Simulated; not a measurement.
# F$_{2}$Si···CH$_{4}$O: what the fields show

Input

```
crystal:
  periodic: [false, false, false]
  atoms:
    - { symbol: Si, position_ang: [0.0, 0.0, 0.0] }
    - { symbol: H, position_ang: [0.8436, 0.0, 1.4296] }
    - { symbol: O, position_ang: [1.8237, 0.0, 0.457] }
    - { symbol: C, position_ang: [2.5898, -1.1632, 0.1804] }
    - { symbol: H, position_ang: [1.9581, -1.9052, -0.3511] }
    - { symbol: H, position_ang: [3.4574, -0.8926, -0.4569] }
    - { symbol: H, position_ang: [2.9536, -1.6023, 1.1328] }
    - { symbol: F, position_ang: [-0.7489, 1.2974, -0.5295] }
    - { symbol: F, position_ang: [-0.7489, -1.2974, -0.5295] }
basis:
  gaussian: { orbitals: def2-SVP }
hamiltonian:
  xc: pbe0
relax:
  f_tol: 0.15
  max_steps: 25
  restrain:
    - { distance: [1, 2], at: 1.01, k: 30.0 }
    - { distance: [0, 1], at: 2.66, k: 30.0 }
    - { distance: [0, 2], at: 2.88, k: 30.0 }
output:
  orbitals: {}
```

Launched as:

```sh
dft run input.yaml --threads 2 --pin off --max-ram 3072MiB --backend cpu --events-out ev --progress --plain --runs-dir out
```

The fields are those of the run's last geometry, not of the input's.

Not at a stationary point (largest force 1.1 eV/Å).

These are results of RKS PBE0/def2-SVP, not measurements.

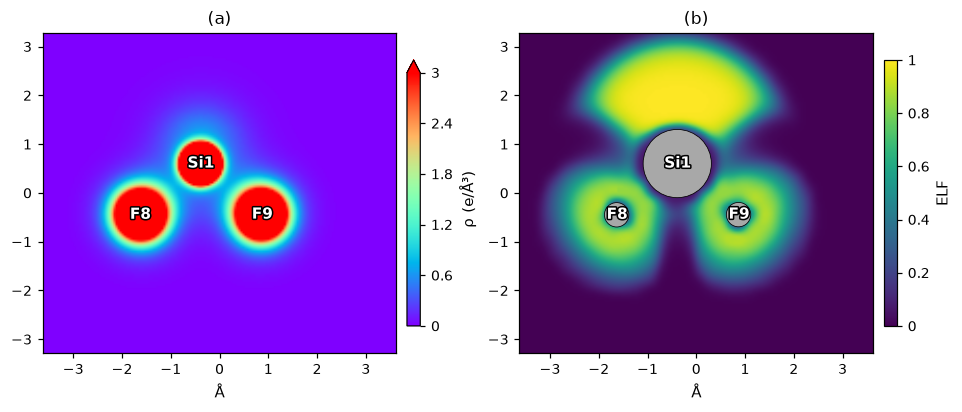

Figure 1. (a) electron density; (b) electron localisation function on the plane of atoms F8, Si1 and F9. Grey discs cover the atomic cores in the ELF map.

What does the map show?

Answer. The plane passes through Si and F nuclei. Si–F (1.63 Å): ρ at the midpoint is about 0.99 e/Å³; the ELF peaks at about 0.85 in the valence shell of F, 0.5 Å from its nucleus, and is about 0.40 at the midpoint. The ELF also peaks beside F9, F8 and Si1, away from the bonds: lone-pair regions.

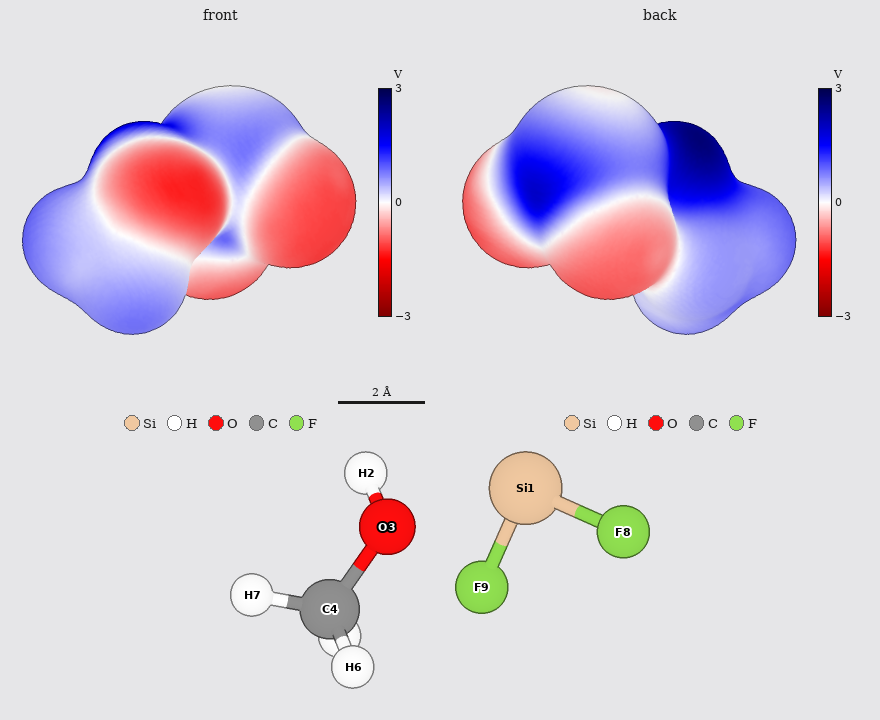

Figure 2. The molecular electrostatic potential painted on the density surface at 0.002 e/bohr³, seen from the front and from behind; the colour scale runs from red (negative) to blue (positive). The bare structure is drawn below in the same view.

Which sites attract a positive test charge, and which a negative one?

Answer. A positive charge is drawn to the negative regions and a negative charge to the positive ones. The most negative region (about −1.3 V) lies over O3, the most positive (about +2.5 V) over H2. O3 is a likely acceptor of a hydrogen bond.

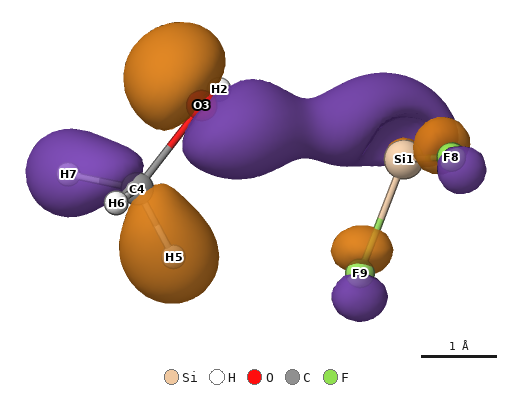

Figure 3. The HOMO−1 at ±0.15 Å⁻³ᐟ² (orange and purple are the two phases), seen across its widest extent.

Where does this orbital lie, and at what energy?

Answer. By Hirshfeld shares it lies mainly on O3 (about 45 %), Si1 (about 20 %), C4 (about 15 %) and H5 (about 5 %). Its energy is −8.73 eV.

Cost: the PBE0/def2-SVP relaxation behind this (9 atoms in its input) took 29 s of wall time on 2 threads of AMD EPYC 7R43 (Zen 3), with a peak memory of 0.2 GiB. The host was shared with other jobs. The program was a development build.
